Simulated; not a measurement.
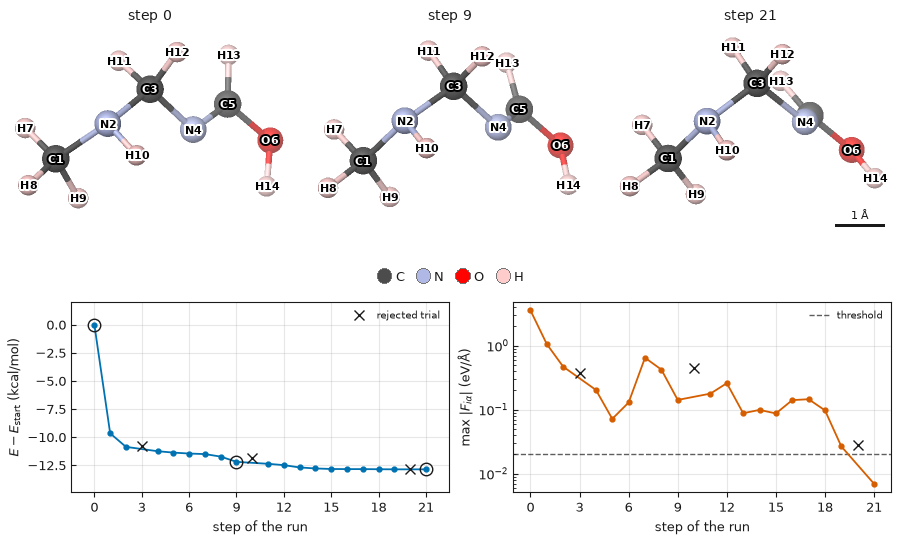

Frames of a relaxation of C$_{3}$H$_{8}$N$_{2}$O, marked on the history of the run. The picture is a ball-and-stick view, seen at a tilt.

The run was meant to prepare an end point of a later path (hydrogen shift) calculation, from a guessed geometry; whether the relaxed structure still is that end point isn't judged here.

These are results of RKS LDA/def2-SVP, not measurements. Set-up: no spin polarisation; force threshold 0.02 eV/Å; at most 50 steps.

> Describe the path.

H13 moves most after the best rigid fit: 1.19 Å. Largest moves by element: H 1.19 Å, C 0.45 Å, O 0.45 Å, N 0.41 Å. Near-neighbour distances that change, for instance: C5–H13 1.054 → 1.120 Å, C1–H8 1.047 → 1.111 Å, C1–H9 1.176 → 1.123 Å, C1–H7 1.071 → 1.115 Å. Bond angles that change, for instance: N2–C1–H9 110.1° → 115.2°, C3–N2–H10 105.4° → 110.1°, H7–C1–H8 111.4° → 106.8°. Among other motions, groups turn about C3–N4 by about 60°. The energy falls by 12.9 kcal/mol in 18 accepted moves (21 points after the start). Largest force component: 3.6 eV/Å at the start, 0.0069 eV/Å at the end. The line search rejected the trial steps at points 3, 10, 20 of the run, counted from 0. Cost: 27 s on 2 threads of Intel(R) Xeon(R) Platinum 8488C (Sapphire Rapids), with other jobs on the host, peak memory 0.17 GiB. From step 0 to 9: H13 moves most (0.58 Å), energy −12.2 kcal/mol. From step 9 to 21: H13 moves most (0.64 Å), energy −0.67 kcal/mol.

```tsv
step	E − E(0), kcal/mol	largest force component, eV/Å	note
0	0.00	3.5583	
1	-9.65	1.0562	
2	-10.85	0.4696	
3	-10.79	0.3750	rejected
4	-11.24	0.2035	
5	-11.36	0.0719	
6	-11.45	0.1295	
7	-11.50	0.6478	
8	-11.72	0.4230	
9	-12.19	0.1420	
10	-11.82	0.4437	rejected
11	-12.36	0.1783	
12	-12.48	0.2595	
13	-12.68	0.0880	
14	-12.77	0.0992	
15	-12.82	0.0873	
16	-12.83	0.1411	
17	-12.83	0.1457	
18	-12.84	0.0976	
19	-12.85	0.0266	
20	-12.85	0.0279	rejected
21	-12.85	0.0069
```
